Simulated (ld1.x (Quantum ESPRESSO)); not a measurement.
**A TM potential for Tc, from input to tests**

Task: generate the file, and judge it by its errors in other configurations, its logarithmic derivatives, its ghosts and its cutoff.

The numbers are computed with ld1.x (Quantum ESPRESSO) 7.5 (PBEsol, scalar-relativistic, spin-unpolarised reference atom).

## 1. Starting point

Typed settings, in words:

```
element                        : technetium (Tc, Z = 43)
type                           : norm-conserving Troullier–Martins (Kleinman–Bylander form)
frozen core                    : [Ar] 3d10
valence charge                 : 15
reference configuration        : 4s2 4p6 4d5 5s2 5p0
partial waves                  : 4s (bound): rc 1.90 bohr; 4d (bound): rc 1.85 bohr; 4p (bound): rc 1.15 bohr
occupied shells without a wave : 5s
local potential                : the p channel
core correction                : not asked for
```

## 2. The generation run

File Tc.in:

```
 &input
   title='Tc', zed=43., rel=1, dft='PBESOL', iswitch=3,
   config='[Kr] 4d5 5s2 5p0',
   nld=3, rlderiv=2.05, eminld=-7.0, emaxld=5.0, deld=0.02
 /
 &inputp
   pseudotype=2, tm=.true., lloc=1,
   nlcc=.false.,
   file_pseudopw='Tc.UPF', file_wfcaegen='ae.wfc', file_wfcncgen='nc.wfc', file_beta='beta', file_chi='chi'
 /
3
4S  1  0   2.00   0.00  1.90  1.90  0.0
4D  3  2   5.00   0.00  1.85  1.85  0.0
4P  2  1   6.00   0.00  1.15  1.15  0.0
 &test
   configts(1)='4s2 4p6 4d5 5s2 5p0'
 /
```

Command:

```
$ ld1.x < Tc.in > Tc.out
```

Output in Tc.out (without the banner and most projector matrices):

```text
     Program LD1 v.7.5
     --------------------------- All-electron run ----------------------------

     Tc
     scalar relativistic calculation

     atomic number is 43.00
     dft =PBESOL   lsd =0 sic =0 latt =0  beta=0.20 tr2=1.0E-14
     Exchange-correlation= PBESOL
                           (   1   4  10   8   0   0   0)
     mesh =1231 r(mesh) = 100.86670 a.u. xmin = -7.00 dx = 0.01250
     1 Ry =  13.60569312 eV, c = 137.03599908

     n l     nl                  e(Ry)          e(Ha)          e(eV)
     1 0     1S 1( 2.00)     -1532.8867      -766.4433    -20855.9854
     2 0     2S 1( 2.00)      -218.7148      -109.3574     -2975.7670
     2 1     2P 1( 6.00)      -195.7862       -97.8931     -2663.8070
     3 0     3S 1( 2.00)       -38.0781       -19.0391      -518.0796
     3 1     3P 1( 6.00)       -30.5531       -15.2766      -415.6966
     4 0     4S 1( 2.00)        -5.3886        -2.6943       -73.3158
     4 1     4P 1( 6.00)        -3.3295        -1.6647       -45.3001
     3 2     3D 1(10.00)       -18.3662        -9.1831      -249.8845
     4 2     4D 1( 5.00)        -0.4903        -0.2451        -6.6704
     5 0     5S 1( 2.00)        -0.3735        -0.1867        -5.0812
     5 1     5P 1( 0.00)        -0.1013        -0.0506        -1.3779

     final scf error:  9.6E-15 reached in  29 iterations

     Etot =   -8566.688916 Ry,   -4283.344458 Ha, -116555.740469 eV

     Ekin =    8845.121608 Ry,    4422.560804 Ha,  120344.010230 eV
     Encl =  -20650.649964 Ry,  -10325.324982 Ha, -280966.406202 eV
     Eh   =    3490.699331 Ry,    1745.349665 Ha,   47493.383882 eV
     Exc  =    -251.859890 Ry,    -125.929945 Ha,   -3426.728378 eV

     normalization and overlap integrals

     s(1S/1S) =  1.000000  <r> =   0.0343  <r2> =    0.0016  r(max) =   0.0224
     s(2S/2S) =  1.000000  <r> =   0.1497  <r2> =    0.0264  r(max) =   0.1257
     s(2P/2P) =  1.000000  <r> =   0.1304  <r2> =    0.0208  r(max) =   0.1004
     s(3S/3S) =  1.000000  <r> =   0.4157  <r2> =    0.1979  r(max) =   0.3730
     s(3P/3P) =  1.000000  <r> =   0.4166  <r2> =    0.2019  r(max) =   0.3638
     s(4S/4S) =  1.000000  <r> =   1.0573  <r2> =    1.2672  r(max) =   0.9525
     s(4P/4P) =  1.000000  <r> =   1.1723  <r2> =    1.5762  r(max) =   1.0266
     s(3D/3D) =  1.000000  <r> =   0.3991  <r2> =    0.1912  r(max) =   0.3131
     s(4D/4D) =  1.000000  <r> =   1.7251  <r2> =    3.6689  r(max) =   1.2697
     s(5S/5S) =  1.000000  <r> =   3.2806  <r2> =   12.3560  r(max) =   2.7218
     s(5P/5P) =  1.000000  <r> =   4.7108  <r2> =   26.2668  r(max) =   3.6284

     ------------------------ End of All-electron run ------------------------

     --------------------- Generating NC pseudopotential ---------------------

      Generating local pot.: lloc=1, matching radius rcloc =   1.1500

      Wfc   4S  rcut= 1.894  Using Troullier-Martins method

      Wfc   4D  rcut= 1.847  Using Troullier-Martins method

     ------------------- End of pseudopotential generation -------------------

     [... the all-electron block is printed once more ...]


     Computing logarithmic derivative in   2.05458

       Warning: n=1, l=0 expected 0 nodes, found 1
       Setting wfc to zero for this iteration
       (This warning will only be printed once per wavefunction)

     Computing logarithmic derivative in   2.05458
     Computing the partial wave expansion
     R is outside the sphere for l=    0 j= 0.00
       no projector for channel:   1
     R is outside the sphere for l=    2 j= 0.00

     ---------------------- Testing the pseudopotential ----------------------

     Tc
     scalar relativistic calculation

     atomic number is 43.00   valence charge is 15.00
     dft =PBESOL   lsd =0 sic =0 latt =0  beta=0.20 tr2=1.0E-14
     mesh =1231 r(mesh) = 100.86670 xmin = -7.00 dx = 0.01250

     n l     nl             e AE (Ry)        e PS (Ry)    De AE-PS (Ry)
     1 0     4S   1( 2.00)       -5.38861       -5.38861       -0.00000
     2 1     4P   1( 6.00)       -3.32950       -3.32955        0.00006
     3 2     4D   1( 5.00)       -0.49027       -0.49027        0.00000
     2 0     5S   1( 2.00)       -0.37346       -0.42954        0.05608  !
     3 1     5P   1( 0.00)       -0.10128       -0.10216        0.00088

     eps = 9.9E-15  iter =109

     Etot =   -8566.688916 Ry,   -4283.344458 Ha, -116555.740469 eV
     Etotps =  -163.044747 Ry,     -81.522373 Ha,   -2218.336793 eV

     Ekin =      52.663536 Ry,      26.331768 Ha,     716.523905 eV
     Encl =    -332.599393 Ry,    -166.299697 Ha,   -4525.245275 eV
     Ehrt =     134.230932 Ry,      67.115466 Ha,    1826.304868 eV
     Ecxc =     -17.043435 Ry,      -8.521717 Ha,    -231.887742 eV
     Epseu=      -0.296387 Ry,      -0.148193 Ha,      -4.032549 eV

     ---------------------- End of pseudopotential test ----------------------
```

Wall time 6.4 s (1 thread, shared host). This counts the later configuration tests of the new file too.

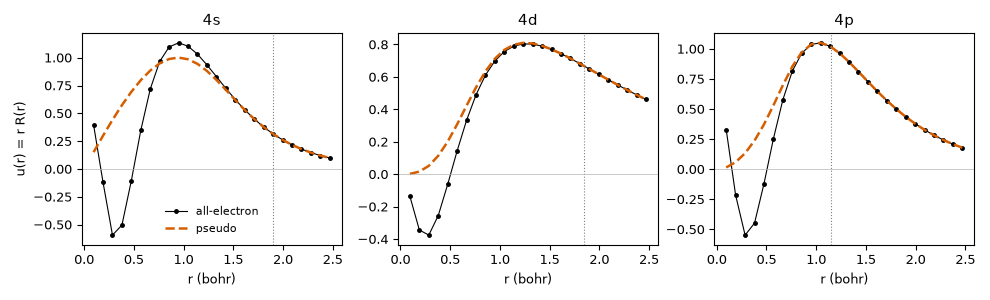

All-electron and pseudo partial waves (4s, 4d, 4p), with the matching radii dotted. The curves join 26 sampled radii, too few to resolve the innermost nodes.

## 3. Configuration tests

File Tc.test.in:

```
 &input
   title='Tc', zed=43., rel=1, dft='PBESOL', iswitch=2,
   config='[Kr] 4d5 5s2 5p0'
 /
 &test
   file_pseudo='Tc.UPF', nconf=8,
   configts(1)='4s2 4p6 4d5 5s2 5p0',
   configts(2)='4s2 4p6 4d5 5s1 5p0',
   configts(3)='4s2 4p6 4d5 5s0 5p0',
   configts(4)='4s2 4p6 4d4 5s0 5p0',
   configts(5)='4s2 4p6 4d5 5s1.5 5p0',
   configts(6)='4s2 4p6 4d5 5s0 5p2',
   configts(7)='4s2 4p6 4d5 5s0 5p1',
   configts(8)='4s2 4p5 4d5 5s2 5p0'
 /
```

Command:

```
$ ld1.x < Tc.test.in > Tc.test.out
```

Tc.test.out, the pseudopotential blocks, each with the warnings that came before it:

```text
     Warning: n=1, l=0 expected 0 nodes, found 1
     ---------------------- Testing the pseudopotential ----------------------

     Tc
     scalar relativistic calculation

     atomic number is 43.00   valence charge is 15.00
     dft =PBESOL   lsd =0 sic =0 latt =0  beta=0.20 tr2=1.0E-14
     mesh =1231 r(mesh) = 100.86670 xmin = -7.00 dx = 0.01250

     n l     nl             e AE (Ry)        e PS (Ry)    De AE-PS (Ry)
     1 0     4S   1( 2.00)       -5.38861       -5.38861       -0.00000
     2 1     4P   1( 6.00)       -3.32950       -3.32955        0.00006
     3 2     4D   1( 5.00)       -0.49027       -0.49027        0.00000
     2 0     5S   1( 2.00)       -0.37346       -0.42954        0.05608  !
     3 1     5P   1( 0.00)       -0.10128       -0.10216        0.00088

     eps = 8.6E-15  iter =108

     Etot =   -8566.688916 Ry,   -4283.344458 Ha, -116555.740469 eV
     Etotps =  -163.044747 Ry,     -81.522373 Ha,   -2218.336792 eV

     Ekin =      52.663536 Ry,      26.331768 Ha,     716.523905 eV
     Encl =    -332.599393 Ry,    -166.299697 Ha,   -4525.245275 eV
     Ehrt =     134.230932 Ry,      67.115466 Ha,    1826.304868 eV
     Ecxc =     -17.043435 Ry,      -8.521717 Ha,    -231.887742 eV
     Epseu=      -0.296387 Ry,      -0.148193 Ha,      -4.032549 eV

     ---------------------- End of pseudopotential test ----------------------

     ---------------------- Testing the pseudopotential ----------------------

     Tc
     [...]
     n l     nl             e AE (Ry)        e PS (Ry)    De AE-PS (Ry)
     1 0     4S   1( 2.00)       -5.94560       -5.98708        0.04149  !
     2 1     4P   1( 6.00)       -3.88753       -3.92529        0.03776  !
     3 2     4D   1( 5.00)       -1.03749       -1.06849        0.03100  !
     2 0     5S   1( 1.00)       -0.84008       -0.93003        0.08995  !
     3 1     5P   1( 0.00)       -0.50251       -0.51693        0.01442  !

     eps = 3.5E-15  iter =144

     Etot =   -8566.086543 Ry,   -4283.043271 Ha, -116547.544766 eV
     Etotps =  -162.369818 Ry,     -81.184909 Ha,   -2209.153918 eV
     dEtot_ae =       0.602373 Ry
     dEtot_ps =       0.674929 Ry,   Delta E=      -0.072556 Ry

     [...]
     ---------------------- End of pseudopotential test ----------------------

     Warning: convergence not achieved
     ---------------------- Testing the pseudopotential ----------------------

     Tc
     [...]
     n l     nl             e AE (Ry)        e PS (Ry)    De AE-PS (Ry)
     1 0     4S   1( 2.00)       -6.58101       -6.67704        0.09603  !
     2 1     4P   1( 6.00)       -4.52292       -4.60903        0.08611  !
     3 2     4D   1( 5.00)       -1.65310       -1.72283        0.06973  !
     2 0     5S   1( 0.00)       -1.34717       -1.48126        0.13409  !
     3 1     5P   1( 0.00)       -0.95185       -0.98706        0.03521  !

     eps = 1.2E-12  iter =201

     Etot =   -8564.995815 Ry,   -4282.497908 Ha, -116532.704661 eV
     Etotps =  -161.168005 Ry,     -80.584003 Ha,   -2192.802423 eV
     dEtot_ae =       1.693101 Ry
     dEtot_ps =       1.876742 Ry,   Delta E=      -0.183641 Ry

     [...]
     ---------------------- End of pseudopotential test ----------------------

     Warning: convergence not achieved
     ---------------------- Testing the pseudopotential ----------------------

     Tc
     [...]
     n l     nl             e AE (Ry)        e PS (Ry)    De AE-PS (Ry)
     1 0     4S   1( 2.00)       -7.61358       -7.72146        0.10788  !
     2 1     4P   1( 6.00)       -5.53615       -5.63259        0.09644  !
     3 2     4D   1( 4.00)       -2.58222       -2.66323        0.08101  !
     2 0     5S   1( 0.00)       -2.02983       -2.21282        0.18299  !
     3 1     5P   1( 0.00)       -1.55725       -1.60217        0.04492  !

     eps = 1.1E-12  iter =201

     Etot =   -8562.887121 Ry,   -4281.443561 Ha, -116504.014420 eV
     Etotps =  -158.983545 Ry,     -79.491772 Ha,   -2163.081318 eV
     dEtot_ae =       3.801794 Ry
     dEtot_ps =       4.061202 Ry,   Delta E=      -0.259408 Ry

     [...]
     ---------------------- End of pseudopotential test ----------------------

     Warning: convergence not achieved
     ---------------------- Testing the pseudopotential ----------------------

     Tc
     [...]
     n l     nl             e AE (Ry)        e PS (Ry)    De AE-PS (Ry)
     1 0     4S   1( 2.00)       -5.65609       -5.67556        0.01947  !
     2 1     4P   1( 6.00)       -3.59759       -3.61552        0.01793  !
     3 2     4D   1( 5.00)       -0.75399       -0.76890        0.01490  !
     2 0     5S   1( 1.50)       -0.60034       -0.67251        0.07217  !
     3 1     5P   1( 0.00)       -0.29369       -0.30068        0.00699  !

     eps = 7.5E-13  iter =201

     Etot =   -8566.446130 Ry,   -4283.223065 Ha, -116552.437196 eV
     Etotps =  -162.769902 Ry,     -81.384951 Ha,   -2214.597341 eV
     dEtot_ae =       0.242786 Ry
     dEtot_ps =       0.274845 Ry,   Delta E=      -0.032059 Ry

     [...]
     ---------------------- End of pseudopotential test ----------------------

     Warning: convergence not achieved
     ---------------------- Testing the pseudopotential ----------------------

     Tc
     [...]
     n l     nl             e AE (Ry)        e PS (Ry)    De AE-PS (Ry)
     1 0     4S   1( 2.00)       -5.59315       -5.66411        0.07096  !
     2 1     4P   1( 6.00)       -3.53422       -3.59646        0.06224  !
     3 2     4D   1( 5.00)       -0.67942       -0.72669        0.04727  !
     2 0     5S   1( 0.00)       -0.49690       -0.58904        0.09214  !
     3 1     5P   1( 2.00)       -0.19785       -0.21613        0.01828  !

     eps = 1.0E-12  iter =201

     Etot =   -8566.116663 Ry,   -4283.058332 Ha, -116547.954577 eV
     Etotps =  -162.343547 Ry,     -81.171773 Ha,   -2208.796475 eV
     dEtot_ae =       0.572252 Ry
     dEtot_ps =       0.701200 Ry,   Delta E=      -0.128948 Ry

     [...]
     ---------------------- End of pseudopotential test ----------------------

     Warning: convergence not achieved
     ---------------------- Testing the pseudopotential ----------------------

     Tc
     [...]
     n l     nl             e AE (Ry)        e PS (Ry)    De AE-PS (Ry)
     1 0     4S   1( 2.00)       -6.04076       -6.12490        0.08414  !
     2 1     4P   1( 6.00)       -3.98235       -4.05740        0.07505  !
     3 2     4D   1( 5.00)       -1.12358       -1.18304        0.05947  !
     2 0     5S   1( 0.00)       -0.89717       -1.00834        0.11117  !
     3 1     5P   1( 1.00)       -0.55361       -0.58111        0.02750  !

     eps = 6.5E-13  iter =201

     Etot =   -8565.745937 Ry,   -4282.872969 Ha, -116542.910594 eV
     Etotps =  -161.949632 Ry,     -80.974816 Ha,   -2203.436999 eV
     dEtot_ae =       0.942978 Ry
     dEtot_ps =       1.095115 Ry,   Delta E=      -0.152136 Ry

     [...]
     ---------------------- End of pseudopotential test ----------------------

     ---------------------- Testing the pseudopotential ----------------------

     Tc
     [...]
     n l     nl             e AE (Ry)        e PS (Ry)    De AE-PS (Ry)
     1 0     4S   1( 2.00)       -6.35238       -6.34425       -0.00813  !
     2 1     4P   1( 5.00)       -4.26569       -4.25309       -0.01260  !
     3 2     4D   1( 5.00)       -1.31974       -1.31313       -0.00661  !
     2 0     5S   1( 2.00)       -0.94832       -1.04181        0.09349  !
     3 1     5P   1( 0.00)       -0.57366       -0.57595        0.00230

     eps = 6.7E-15  iter = 62

     Etot =   -8562.906825 Ry,   -4281.453412 Ha, -116504.282495 eV
     Etotps =  -159.266324 Ry,     -79.633162 Ha,   -2166.928729 eV
     dEtot_ae =       3.782091 Ry
     dEtot_ps =       3.778423 Ry,   Delta E=       0.003668 Ry

     [...]
     ---------------------- End of pseudopotential test ----------------------
```

The tests as a table, with energies relative to 4s2 4p6 4d5 5s2 5p0. A star marks tests that logged a warning. The frozen-core shift comes from a second all-electron run, not shown, with the core orbitals held at their reference shape; it is that run's ΔE less the relaxed one.

```csv
valence configuration,charge,ΔE all-electron (eV),error AE − PS (meV),frozen-core shift (meV)
4s2 4p6 4d5 5s1 5p0,+1,8.196,-987,+1.4
4s2 4p6 4d5 5s0 5p0 *,+2,23.036,-2499,+3.4
4s2 4p6 4d4 5s0 5p0 *,+3,51.726,-3529,+2.4
4s2 4p6 4d5 5s1.5 5p0 *,+0.5,3.303,-436,+0.7
4s2 4p6 4d5 5s0 5p2 *,0,7.786,-1754,+0.9
4s2 4p6 4d5 5s0 5p1 *,+1,12.830,-2070,+1.7
4s2 4p5 4d5 5s2 5p0,+1,51.458,+50,+21
```

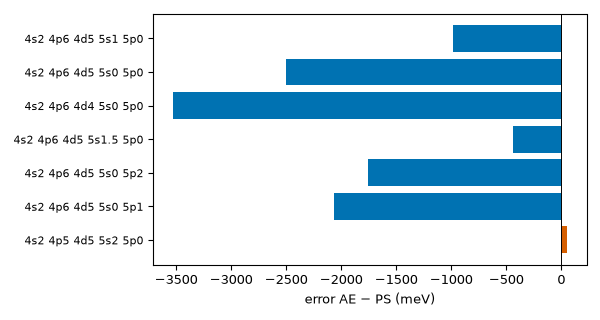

Error of the potential in each test configuration.

## 4. Scattering by logarithmic derivatives

Taken from the files of the generation run. The phase is arctan(r·u′/u) with u = r·R, unwrapped, with energies in Ry. A pole is an energy at which the radial function vanishes at the test radius. The pseudo phase is shifted by a multiple of π to meet the all-electron one at the reference energy. Levels narrower than the energy grid can be missing from the poles. The last column is the largest difference on the grid between −1 and +1 Ry.

| channel | radius (bohr) | reference (Ry) | poles AE | poles PS | window around the reference with phases within 0.05 rad (Ry) | largest difference near zero (rad) |
| --- | --- | --- | --- | --- | --- | --- |
| s | 2.06 | -5.39 | -5.15 | -5.15, 4.30 | below -1.2 | 0.768 |
| p | 2.06 | -3.33 | -2.89 | -2.89 | below 2.0 | 0.009 |
| d | 2.06 | -0.49 | 0.72 | 0.71 | below 4.7 | 0.001 |

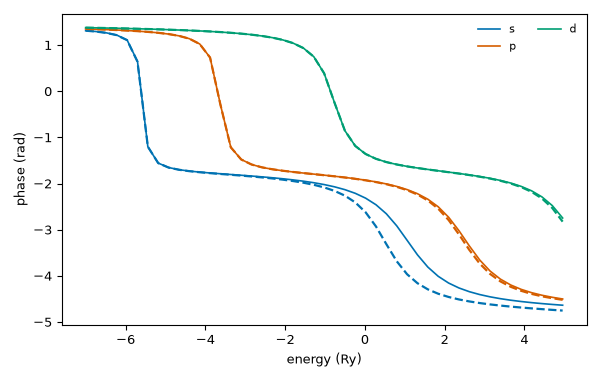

Phases by channel: all-electron solid, pseudo dashed.

## 5. Cutoff and ghost test in a Bessel basis

A separate test, outside the generator: the pseudo-atom's Hamiltonian at the reference potential is diagonalised in spherical Bessel functions j_l(qr) that vanish at 20 bohr, with q² up to the cutoff.

All-electron valence levels (Ry): 4s -5.3886, 5s -0.3735, 4d -0.4903, 4p -3.3295, 5p -0.1013. The lowest levels of each channel (Ry) by cutoff; the last column sums, over occupied levels, occupation times the distance from the level at 400 Ry. A positive value at high cutoff is not a bound level.

| cutoff (Ry) | s #1 | s #2 | d #1 | p #1 | p #2 | f #1 | Σ f·Δε (mRy) |
| --- | --- | --- | --- | --- | --- | --- | --- |
| 8 | -5.3205 | -0.3861 | -0.0220 | -2.4536 | -0.0526 | 0.1090 | 7820.4 |
| 15 | -5.3578 | -0.4264 | -0.2248 | -3.1806 | -0.0918 | 0.1090 | 2288.9 |
| 25 | -5.3832 | -0.4279 | -0.4223 | -3.2434 | -0.0981 | 0.1090 | 871.0 |
| 40 | -5.3878 | -0.4288 | -0.4876 | -3.2807 | -0.0994 | 0.1090 | 309.8 |
| 60 | -5.3886 | -0.4293 | -0.4902 | -3.3232 | -0.1017 | 0.1090 | 39.1 |
| 90 | -5.3886 | -0.4295 | -0.4903 | -3.3274 | -0.1021 | 0.1090 | 13.3 |
| 100 | -5.3886 | -0.4295 | -0.4903 | -3.3279 | -0.1021 | 0.1090 | 10.0 |
| 120 | -5.3886 | -0.4295 | -0.4903 | -3.3290 | -0.1021 | 0.1090 | 3.5 |
| 140 | -5.3886 | -0.4295 | -0.4903 | -3.3294 | -0.1021 | 0.1090 | 0.9 |
| 180 | -5.3886 | -0.4295 | -0.4903 | -3.3295 | -0.1021 | 0.1090 | 0.4 |
| 400 | -5.3886 | -0.4295 | -0.4903 | -3.3295 | -0.1022 | 0.1090 | 0.0 |

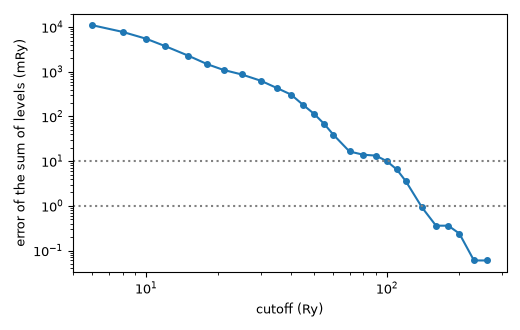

Occupation-weighted error of the valence levels against the cutoff; the dotted lines mark 10 and 1 mRy.

The sum stays within 10 mRy from 100 Ry and within 1 mRy from 140 Ry. The sum leaves out empty levels, which can need more. Ghost test: no level below the all-electron spectrum of its channel (s, d, p, f tested).

## 6. Results

```
                                                quantity                                                               value
               cutoffs for 10 and 1 mRy, occupied levels                                                   100 Ry and 140 Ry
                                            bound ghosts                                                          none found
                       largest miss of a reference level                                                        763 meV (5s)
                            largest test error (AE − PS)  -3529 meV, for 4s2 4p6 4d4 5s0 5p0 (one of 6 tests with a warning)
largest phase difference near zero energy, channels read                                                           0.768 rad
```

Already in the reference configuration the 5s level is off by 763 meV; it has no partial wave or projector of its own. The worst unpolarised test, 4s2 4p6 4d4 5s0 5p0, is off by 3529 meV on 51.7 eV; by total energies transferability rates as poor. That test lies far up in energy; among those under 40 eV, nearer to bonding, the largest error is 2499 meV. Freezing the core alone would shift it much less, so the error comes from the pseudisation. The potential is hard: the looser tolerance needs 100 Ry. The slowest occupied level is 4p: taken alone it needs 120 Ry to come within 1 mRy, against 45 Ry for 4d. No bound ghost shows below the valence levels. Near zero energy the largest phase difference among the channels read is 0.77 rad, in the s channel. These are tests on the free atom; a crystal test is still owed.
